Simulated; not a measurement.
# BaO (001) on SrMoO3(001): work function and capacitance, part 2 of 5

Wanted: Δφ, ε and EOT of BaO (001) on SrMoO3(001).

Plane-wave DFT, PBE, built-in PAW.

So far, work function, upper face (eV): step 2 (the bare metal) 2.87.

### Step 3. Film on the metal, relaxed, 17 atoms, units 1

System of this step: 1 unit of BaO (001) on SrMoO3(001). The cell holds 17 atoms: 3 Sr, 10 O, 3 Mo and 1 Ba. Its edges and angles: a = 3.917 Å, b = 3.917 Å, c = 30.342 Å, α = 90.0°, β = 90.0°, γ = 90.0°. Regions: metal, 15 atoms (3 Sr, 9 O and 3 Mo); film, 2 atoms (1 Ba and 1 O). Vacuum lies along c.

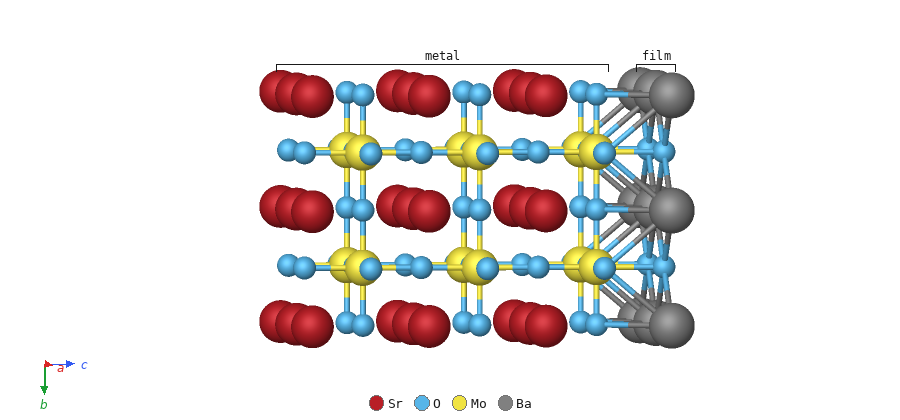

The cell of this step (strontium red, oxygen blue, molybdenum yellow, barium grey). 2×2×1 cells are drawn. Some periodic images of atoms are drawn too.

The structure is relaxed first, because levels and dipoles at a surface follow the positions of the outer atoms.

Contents of input.yaml:

```yaml
crystal:
  lattice:
    - [3.91737157, 0.0, 0.0]
    - [0.0, 3.91737157, 0.0]
    - [0.0, 0.0, 30.3415284028]
  atoms:
    - { symbol: Sr, position: [0.0, 0.0, 0.2966231589] }
    - { symbol: O, position: [0.5, 0.5, 0.2966231589] }
    - { symbol: Mo, position: [0.5, 0.5, 0.3627472398] }
    - { symbol: O, position: [0.0, 0.5, 0.3627472398] }
    - { symbol: O, position: [0.5, 0.0, 0.3627472398] }
    - { symbol: Sr, position: [0.0, 0.0, 0.4288713208] }
    - { symbol: O, position: [0.5, 0.5, 0.4288713208] }
    - { symbol: Mo, position: [0.5, 0.5, 0.4949954018] }
    - { symbol: O, position: [0.0, 0.5, 0.4949954018] }
    - { symbol: O, position: [0.5, 0.0, 0.4949954018] }
    - { symbol: Sr, position: [0.0, 0.0, 0.5611194827] }
    - { symbol: O, position: [0.5, 0.5, 0.5611194827] }
    - { symbol: Mo, position: [0.5, 0.5, 0.6272435637] }
    - { symbol: O, position: [0.0, 0.5, 0.6272435637] }
    - { symbol: O, position: [0.5, 0.0, 0.6272435637] }
    - { symbol: Ba, position: [0.0, 0.0, 0.7033768411] }
    - { symbol: O, position: [0.5, 0.5, 0.7033768411] }
kpoints:
  mp_grid: { grid: [10, 10, 1] }
hamiltonian:
  xc: pbe
scf:
  occupations: { method: fermi_dirac, width: 0.1 }
  convergence: { dr2_threshold: 1.0e-09 }
efield:
  axis: 3
  dipole_correction: true
  ramp_position: 0.97
  ramp_width: 0.06
relax:
  f_tol: 0.01
  max_steps: 90
  constraints: [{ sites: [0, 1, 2, 3, 4, 5, 6] }]
output:
  write_potential: true
  write_density: true
  volumetric_format: npy
```

Run with:

```
> dft run input.yaml --threads 4 --pin off --max-ram 12288MiB --backend cpu --events-out ev --progress --plain --runs-dir out
```

Numbers of over 12 decimals in the logs are rounded to 6 here.

Log:

```text
[...]
Crystal: 17 atoms, lattice volume = 465.615 Å³
Basis set: ecut = 420 eV, 9197 PW (Γ), exchange–correlation on 54×54×432 points (8 copies of the dense FFT grid, shifted against one another)
Bands: 88, of which v1, the nominal top of the filled ones, is band 71 counted from 1 (70 counted from 0)
Symmetry: 8 space group operations
[...]
k-points: 21 of 100
[...]
SCF iter   1: F=—  HF=-37139.638757 eV  |F-HF|=—  |Δ(HF+E_count)|=         —  Δρ=3.65e-3  dr2=1.66e-1  ethr=1.77e-3  p=0.040 e·Å  D=1.55e-2 V/Å  ΔV_dip=-0.47 eV  dr2_dipole=1.52e-2  V_vac-E_F(+/−)=1.46/1.93 eV  ⟨swp⟩=13.0  Hψ=10847  notcnv=0  defer=3
[...]
SCF iter  12: F=-37139.641333 eV  HF=-37139.641333 eV  |F-HF|=9.46e-11  |Δ(HF+E_count)|=  2.84e-10  Δρ=1.40e-7  dr2=3.37e-10  ethr=1.00e-12  p=0.053 e·Å  D=2.07e-2 V/Å  ΔV_dip=-0.63 eV  dr2_dipole=2.73e-10  V_vac-E_F(+/−)=1.47/2.10 eV  ⟨swp⟩=9.5  Hψ=12196  notcnv=0
[...]
SCF 1 converged in 12 iterations: F = -37139.641333 eV  dr2 = 3.37e-10
[...]
relax step   1: F+E_penalty+E_count = -37139.64133328 eV  Δ(F+E_penalty+E_count) = +0.000e0 eV  max|allowed force component| = 1.475e0 eV/Å  Δτ_max = 0.0000 Å  (12 SCF iters, accepted)
[...]
SCF iter  14: F=-37139.813308 eV  HF=-37139.813308 eV  |F-HF|=2.18e-10  |Δ(HF+E_count)|=  3.49e-10  Δρ=1.40e-7  dr2=1.39e-10  ethr=1.00e-12  p=0.073 e·Å  D=2.84e-2 V/Å  ΔV_dip=-0.86 eV  dr2_dipole=1.81e-11  V_vac-E_F(+/−)=1.24/2.10 eV  ⟨swp⟩=9.3  Hψ=11905  notcnv=0
[...]
SCF 2 converged in 14 iterations: F = -37139.813308 eV  dr2 = 1.39e-10
relax step   2: F+E_penalty+E_count = -37139.81330771 eV  Δ(F+E_penalty+E_count) = -1.720e-1 eV  max|allowed force component| = 9.655e-1 eV/Å  Δτ_max = 0.1974 Å  (14 SCF iters, accepted)
[...]
SCF iter  14: F=-37139.824165 eV  HF=-37139.824165 eV  |F-HF|=5.02e-10  |Δ(HF+E_count)|=   2.64e-9  Δρ=1.88e-7  dr2=2.35e-10  ethr=1.00e-12  p=0.005 e·Å  D=1.87e-3 V/Å  ΔV_dip=-0.06 eV  dr2_dipole=3.54e-11  V_vac-E_F(+/−)=2.04/2.10 eV  ⟨swp⟩=9.5  Hψ=12172  notcnv=0
[...]
SCF 3 converged in 14 iterations: F = -37139.824165 eV  dr2 = 2.35e-10
relax step   3: F+E_penalty+E_count = -37139.82416523 eV  Δ(F+E_penalty+E_count) = -1.086e-2 eV  max|allowed force component| = 9.489e-1 eV/Å  Δτ_max = 0.1646 Å  (14 SCF iters, accepted)
[...]
relax step   4: F+E_penalty+E_count = -37139.86258089 eV  Δ(F+E_penalty+E_count) = -3.842e-2 eV  max|allowed force component| = 3.827e-2 eV/Å  Δτ_max = 0.0765 Å  (13 SCF iters, accepted)
[...]
relax step   5: F+E_penalty+E_count = -37139.86278122 eV  Δ(F+E_penalty+E_count) = -2.003e-4 eV  max|allowed force component| = 2.380e-2 eV/Å  Δτ_max = 0.0096 Å  (11 SCF iters, accepted)
SCF iter   1: F=—  HF=-37139.859627 eV  |F-HF|=—  |Δ(HF+E_count)|=         —  Δρ=8.52e-5  dr2=7.89e-5  ethr=3.56e-6  p=0.032 e·Å  D=1.26e-2 V/Å  ΔV_dip=-0.38 eV  dr2_dipole=1.39e-5  V_vac-E_F(+/−)=1.72/2.10 eV  ⟨swp⟩=1.8  Hψ=2557  notcnv=0  defer=27
[...]
SCF iter   8: F=-37139.862794 eV  HF=-37139.862794 eV  |F-HF|=1.89e-10  |Δ(HF+E_count)|=  8.73e-10  Δρ=2.17e-7  dr2=7.76e-10  ethr=1.00e-12  p=0.032 e·Å  D=1.25e-2 V/Å  ΔV_dip=-0.38 eV  dr2_dipole=6.93e-11  V_vac-E_F(+/−)=1.72/2.10 eV  ⟨swp⟩=9.3  Hψ=11946  notcnv=0
[...]
SCF 6 converged in 8 iterations: F = -37139.862794 eV  dr2 = 7.76e-10
relax step   6: F+E_penalty+E_count = -37139.86279391 eV  Δ(F+E_penalty+E_count) = -1.269e-5 eV  max|allowed force component| = 9.651e-3 eV/Å  Δτ_max = 0.0020 Å  (8 SCF iters, accepted)
NSCF: frozen V_eff on 21 k-points
[...]
SCF converged after 8 iterations
Free energy (F): -37139.862794 eV
[...]
Internal energy: -37139.619908 eV  (E = F + TS)
E sigma→0 (E₀):  -37139.741351 eV
Entropy (-TS):   -0.242886 eV (-14.287 meV/atom)
Fermi energy:    5.766149 eV
Dipole field:    D = 0.012519 V/Å  (p = 0.032214 e·Å, saw-weighted, corrected)
Work function:   Φ+ = 1.7196 eV   Φ− = 2.1002 eV
[...]
--- Forces (eV/Å), atoms counted from 1 ---
  atom   1  Sr     0.00000000    -0.00000000     0.62241126
  atom   2  O     -0.00000000    -0.00000000    -0.83837337
  atom   3  Mo    -0.00000000    -0.00000000    -0.23727250
  atom   4  O     -0.00000000    -0.00000000    -0.04142066
  atom   5  O     -0.00000000     0.00000000    -0.04142066
  atom   6  Sr     0.00000000     0.00000000     0.05074472
  atom   7  O      0.00000000     0.00000000     0.48208195
  atom   8  Mo     0.00000000     0.00000000     0.00200811
  atom   9  O     -0.00000000     0.00000000     0.00555324
  atom  10  O      0.00000000    -0.00000000     0.00555324
  atom  11  Sr    -0.00000000    -0.00000000    -0.00895309
  atom  12  O     -0.00000000    -0.00000000    -0.00965089
  atom  13  Mo     0.00000000    -0.00000000     0.00735136
  atom  14  O     -0.00000000    -0.00000000     0.00096644
  atom  15  O      0.00000000     0.00000000     0.00096644
  atom  16  Ba    -0.00000000     0.00000000    -0.00151086
  atom  17  O      0.00000000     0.00000000     0.00093769
  max |Σ_I F_I| component: 2.76e-5 eV/Å
--- Band table (eV; the first three rows and the last of 21) ---
  k-point 0: bands = [... 67 lower, 2.2971, 3.7933, 3.8811, 3.9481, 4.3616, 4.3616, 5.2575, 5.2575, ... 13 higher]
  k-point 1: bands = [... 67 lower, 2.3387, 4.1319, 4.1939, 4.2629, 4.3845, 4.5270, 5.2658, 5.3080, ... 13 higher]
  k-point 2: bands = [... 67 lower, 2.3416, 4.3873, 4.8735, 4.9273, 4.9875, 5.0483, 5.2966, 5.5624, ... 13 higher]
  k-point 20: bands = [... 67 lower, 2.8539, 6.7459, 6.7459, 7.0569, 7.0569, 7.3028, 7.3028, 7.4336, ... 13 higher]
--- Relaxed structure (6 steps of the walk, 6 accepted, 0 SCFs on fresh bases) ---
  F+E_penalty+E_count = -37139.86279391 eV   max|allowed force component| = 9.651e-3 eV/Å
  atoms:
    - { symbol: Sr, position: [0.0, 0.0, 0.2966231589] }
    - { symbol: O, position: [0.500000, 0.500000, 0.2966231589] }
    - { symbol: Mo, position: [0.500000, 0.500000, 0.3627472398] }
    - { symbol: O, position: [0.0, 0.500000, 0.3627472398] }
    - { symbol: O, position: [0.500000, 0.0, 0.3627472398] }
    - { symbol: Sr, position: [0.0, 0.0, 0.4288713208] }
    - { symbol: O, position: [0.500000, 0.500000, 0.4288713208] }
    - { symbol: Mo, position: [0.500000, 0.500000, 0.495134] }
    - { symbol: O, position: [0, 0.500000, 0.495032] }
    - { symbol: O, position: [0.500000, 0, 0.495032] }
    - { symbol: Sr, position: [2.0206573216073e-18, 0, 0.562462] }
    - { symbol: O, position: [0.500000, 0.500000, 0.561475] }
    - { symbol: Mo, position: [0.500000, 0.500000, 0.629677] }
    - { symbol: O, position: [2.5835469989830585e-18, 0.500000, 0.628960] }
    - { symbol: O, position: [0.500000, 0, 0.628960] }
    - { symbol: Ba, position: [-8.5994651945511e-18, 0, 0.697662] }
    - { symbol: O, position: [0.500000, 0.500000, 0.697892] }
```

Wall time 3.4 min (4 threads of Arm Neoverse V1, shared host); peak memory 1.5 GiB.

Step by step:

```
step  energy less that of the first step (eV)  largest force component (eV/Å)
   1                                   0.0000                          1.4755
   2                                  -0.1720                          0.9655
   3                                  -0.1828                          0.9489
   4                                  -0.2212                          0.0383
   5                                  -0.2214                          0.0238
   6                                  -0.2215                          0.0097
```

The run keeps the 8 symmetry operations that it works with, so distortions that break them were not tested.

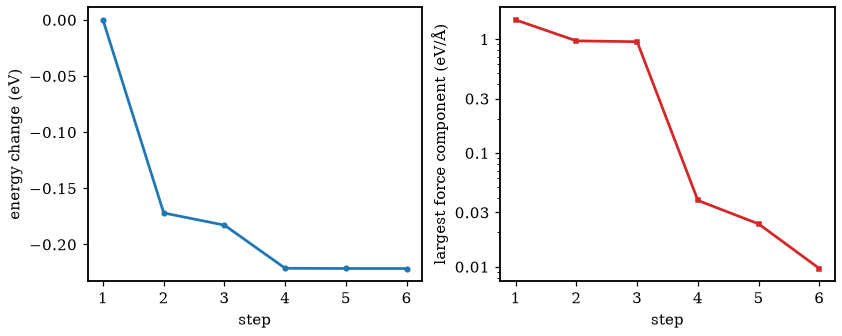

Energy and largest force along the relaxation.

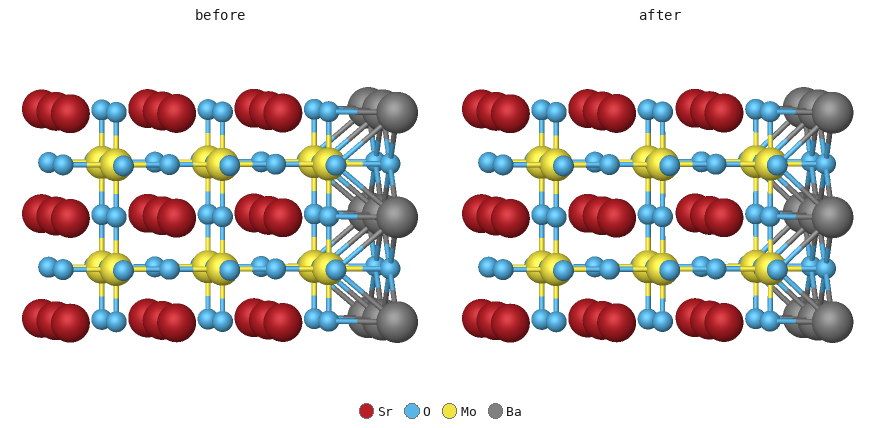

The structure before and after the relaxation, drawn at the same scale.

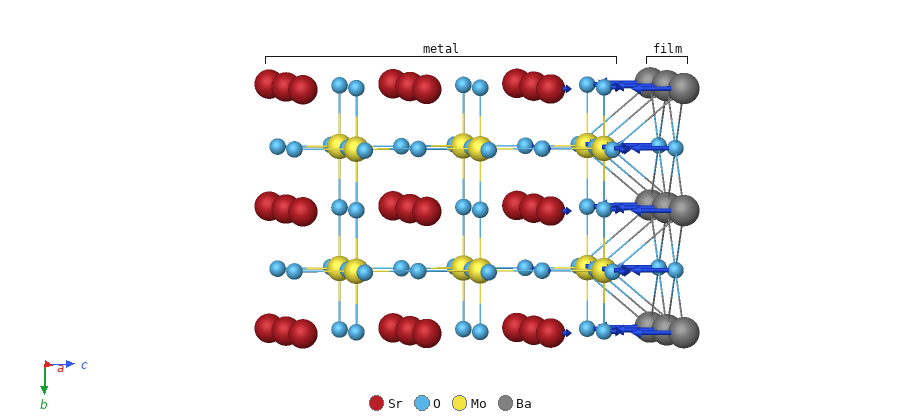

Displacements in the relaxation, exaggerated; the longest in the cell stands for 0.17 Å. 2×2×1 cells are drawn. Some periodic images of atoms are drawn too.

The atoms that moved most (Å):

```
atom     dx     dy      dz  length
Ba16  0.000  0.000  -0.173   0.173
 O17  0.000  0.000  -0.166   0.166
Mo13  0.000  0.000   0.074   0.074
 O14  0.000  0.000   0.052   0.052
 O15  0.000  0.000   0.052   0.052
Sr11  0.000  0.000   0.041   0.041
 O12  0.000  0.000   0.011   0.011
```

This step gave:

```
energy at zero smearing        : -37139.7414 eV
work function, upper face      : 1.720 eV
work function, lower face      : 2.100 eV
dipole along the normal        : 0.03221 e·Å
step between the vacuum levels : -0.3806 eV
```

Running mean over 4.013 and then 2.77 Å of the planar mean; the ramp of the sawtooth is left out. The electron's electrostatic potential energy less the Fermi level by z:

```
z (Å)  electron's electrostatic potential energy less the Fermi level (eV)
  5.0                                                                 1.79
  7.5                                                                -2.78
 10.0                                                                -9.27
 12.5                                                                -10.2
 15.0                                                                -10.1
 17.5                                                                -10.0
 20.0                                                                -8.73
 22.5                                                                -2.93
 25.0                                                                 1.31
```

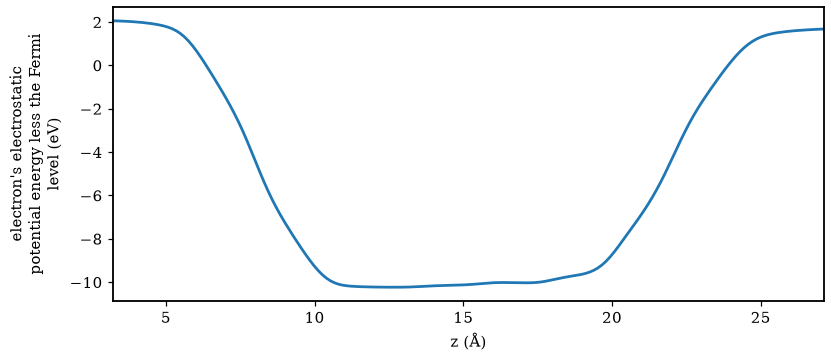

Electron's electrostatic potential energy less the Fermi level against z.

The relaxation took 6 steps and lowered the energy by 0.22 eV; the largest force on the free atoms ends at 0.0097 eV/Å.

The work function is now 1.72 eV, -1.15 eV from the bare metal.

### Step 4. Single point, 17 atoms, units 1, field 0.1 V/Å

A sawtooth potential applies the field, turning back in the middle of the vacuum. With the dipole correction the typed value is the field outside the slab. The induced dipole is small, so the SCF threshold is tight.

Contents of input.yaml:

```yaml
crystal:
  lattice:
    - [3.91737157, 0.0, 0.0]
    - [0.0, 3.91737157, 0.0]
    - [0.0, 0.0, 30.3415284028]
  atoms:
    - { symbol: Sr, position: [0.0, 0.0, 0.2966231589] }
    - { symbol: O, position: [0.5, 0.5, 0.2966231589] }
    - { symbol: Mo, position: [0.5, 0.5, 0.3627472398] }
    - { symbol: O, position: [0.0, 0.5, 0.3627472398] }
    - { symbol: O, position: [0.5, 0.0, 0.3627472398] }
    - { symbol: Sr, position: [0.0, 0.0, 0.4288713208] }
    - { symbol: O, position: [0.5, 0.5, 0.4288713208] }
    - { symbol: Mo, position: [0.5, 0.5, 0.4951344625] }
    - { symbol: O, position: [0.0, 0.5, 0.4950322912] }
    - { symbol: O, position: [0.5, 0.0, 0.4950322912] }
    - { symbol: Sr, position: [0.0, 0.0, 0.5624622529] }
    - { symbol: O, position: [0.5, 0.5, 0.5614751353] }
    - { symbol: Mo, position: [0.5, 0.5, 0.6296773543] }
    - { symbol: O, position: [0.0, 0.5, 0.6289603862] }
    - { symbol: O, position: [0.5, 0.0, 0.6289603862] }
    - { symbol: Ba, position: [0.0, 0.0, 0.6976623116] }
    - { symbol: O, position: [0.5, 0.5, 0.6978919528] }
kpoints:
  mp_grid: { grid: [10, 10, 1] }
hamiltonian:
  xc: pbe
scf:
  occupations: { method: fermi_dirac, width: 0.1 }
  convergence: { dr2_threshold: 1.0e-10 }
efield:
  axis: 3
  dipole_correction: true
  ramp_position: 0.97
  ramp_width: 0.06
  amplitude: 0.1
output:
  write_potential: true
  write_density: true
  volumetric_format: npy
```

Log:

```text
[...]
Crystal: 17 atoms, lattice volume = 465.615 Å³
Basis set: ecut = 420 eV, 9197 PW (Γ)
Bands: 88, of which v1, the nominal top of the filled ones, is band 71 counted from 1 (70 counted from 0)
Symmetry: 8 space group operations
[...]
k-points: 21 of 100
[...]
SCF iter   1: F=—  HF=-37164.052176 eV  |F-HF|=—  |Δ(HF+E_count)|=         —  Δρ=1.27e-1  dr2=9.56e1  ethr=3.10e-3  p=0.135 e·Å  D=5.26e-2 V/Å  ΔV_dip=-1.60 eV  dr2_dipole=3.49e0  V_vac-E_F(+/−)=6.07/4.89 eV  ⟨swp⟩=12.0  Hψ=10813  notcnv=0
[...]
SCF iter  30: F=-37139.873157 eV  HF=-37139.873157 eV  |F-HF|=1.53e-10  |Δ(HF+E_count)|=  1.46e-10  Δρ=3.37e-8  dr2=3.51e-11  ethr=1.00e-12  p=0.217 e·Å  D=8.42e-2 V/Å  ΔV_dip=-2.56 eV  dr2_dipole=1.44e-11  V_vac-E_F(+/−)=1.96/1.74 eV  ⟨swp⟩=20.1  Hψ=10543  notcnv=0
[...]
SCF 1 converged in 30 iterations: F = -37139.873157 eV  dr2 = 3.51e-11
[...]
SCF converged after 30 iterations
Free energy (F): -37139.873157 eV
[...]
Internal energy: -37139.631394 eV  (E = F + TS)
E sigma→0 (E₀):  -37139.752276 eV
Entropy (-TS):   -0.241762 eV (-14.221 meV/atom)
Fermi energy:    5.777744 eV
Dipole field:    D = 0.084245 V/Å  (p = 0.216775 e·Å, saw-weighted, corrected)
Work function:   not extracted (applied field tilts the vacuum); planar V_es + V_field profile in the machine report
[...]
--- Band table (eV; the first three rows and the last of 21) ---
  k-point 0: bands = [... 67 lower, 2.2981, 3.8049, 3.8926, 3.9595, 4.3726, 4.3726, 5.2682, 5.2682, ... 13 higher]
  k-point 1: bands = [... 67 lower, 2.3383, 4.1435, 4.2054, 4.2742, 4.3955, 4.5382, 5.2766, 5.3186, ... 13 higher]
  k-point 2: bands = [... 67 lower, 2.3413, 4.3985, 4.8851, 4.9389, 4.9985, 5.0596, 5.3075, 5.5729, ... 13 higher]
  k-point 20: bands = [... 67 lower, 2.8494, 6.7576, 6.7576, 7.0677, 7.0677, 7.3134, 7.3134, 7.4455, ... 13 higher]
```

Wall time 2 min (4 threads); peak memory 1.6 GiB; 7.6 min of CPU time.

In the SCF lines HF is the Harris–Foulkes energy and dr2 the Hartree energy of the density residual, in eV; the loop may stop once dr2 is under the threshold and the program's other checks hold. Hψ counts applications of the Hamiltonian.

Numbers from this step:

```yaml
energy_at_zero_smearing: -37139.7523 eV
dipole_along_the_normal: 0.2168 e·Å
```

The dipole is 0.217 e·Å.

### Step 5. Single point, 17 atoms, units 1, field -0.1 V/Å

Edit input.yaml of step 4 so:

```diff
@@ -35,3 +35,3 @@
   ramp_width: 0.06
-  amplitude: 0.1
+  amplitude: -0.1
 output:
```

Log:

```text
[...]
Crystal: 17 atoms, lattice volume = 465.615 Å³
Basis set: ecut = 420 eV, 9197 PW (Γ)
Bands: 88, of which v1, the nominal top of the filled ones, is band 71 counted from 1 (70 counted from 0)
Symmetry: 8 space group operations
[...]
k-points: 21 of 100
[...]
SCF iter   1: F=—  HF=-37164.052603 eV  |F-HF|=—  |Δ(HF+E_count)|=         —  Δρ=1.27e-1  dr2=9.53e1  ethr=3.10e-3  p=-0.135 e·Å  D=-5.26e-2 V/Å  ΔV_dip=1.60 eV  dr2_dipole=3.12e0  V_vac-E_F(+/−)=4.89/6.09 eV  ⟨swp⟩=11.8  Hψ=10723  notcnv=0
[...]
SCF iter  24: F=-37139.866761 eV  HF=-37139.866761 eV  |F-HF|=1.96e-10  |Δ(HF+E_count)|=  1.46e-10  Δρ=3.88e-8  dr2=1.32e-11  ethr=1.00e-12  p=-0.153 e·Å  D=-5.95e-2 V/Å  ΔV_dip=1.81 eV  dr2_dipole=1.18e-11  V_vac-E_F(+/−)=1.44/2.43 eV  ⟨swp⟩=21.1  Hψ=10829  notcnv=0
[...]
SCF 1 converged in 24 iterations: F = -37139.866761 eV  dr2 = 1.32e-11
[...]
SCF converged after 24 iterations
Free energy (F): -37139.866761 eV
[...]
Internal energy: -37139.623326 eV  (E = F + TS)
E sigma→0 (E₀):  -37139.745044 eV
Entropy (-TS):   -0.243435 eV (-14.320 meV/atom)
Fermi energy:    5.747237 eV
Dipole field:    D = -0.059500 V/Å  (p = -0.153102 e·Å, saw-weighted, corrected)
Work function:   not extracted (applied field tilts the vacuum); planar V_es + V_field profile in the machine report
[...]
--- Band table (eV; the first three rows and the last of 21) ---
  k-point 0: bands = [... 67 lower, 2.2867, 3.7744, 3.8623, 3.9293, 4.3428, 4.3428, 5.2388, 5.2388, ... 13 higher]
  k-point 1: bands = [... 67 lower, 2.3296, 4.1130, 4.1750, 4.2442, 4.3657, 4.5081, 5.2471, 5.2896, ... 13 higher]
  k-point 2: bands = [... 67 lower, 2.3326, 4.3684, 4.8544, 4.9083, 4.9690, 5.0293, 5.2779, 5.5442, ... 13 higher]
  k-point 20: bands = [... 67 lower, 2.8483, 6.7268, 6.7268, 7.0383, 7.0383, 7.2844, 7.2844, 7.4144, ... 13 higher]
```

Elapsed: 1.7 min, on 4 threads; peak memory 1.6 GiB; 6.6 min of CPU time.

This step gave:

```yaml
energy_at_zero_smearing: -37139.7450 eV
dipole_along_the_normal: -0.1531 e·Å
```

The dipole is -0.153 e·Å.

(Continued in part 3 of 5.)

[Logs are printed without paths, hosts, clocks, repeated set-up lines and the standing remarks that a program may print on its own settings, such as how far it seeks lower states.]

[Hosts, paths, dates, database ids (printed as entryN), source tags and the programs' standing remarks are cut or masked in the printed files.]

[Maps of the electrostatic potential energy from the program leave out the sawtooth potential of an applied field or a dipole correction, so their vacuum need not be flat; planar profiles and work functions include it.]
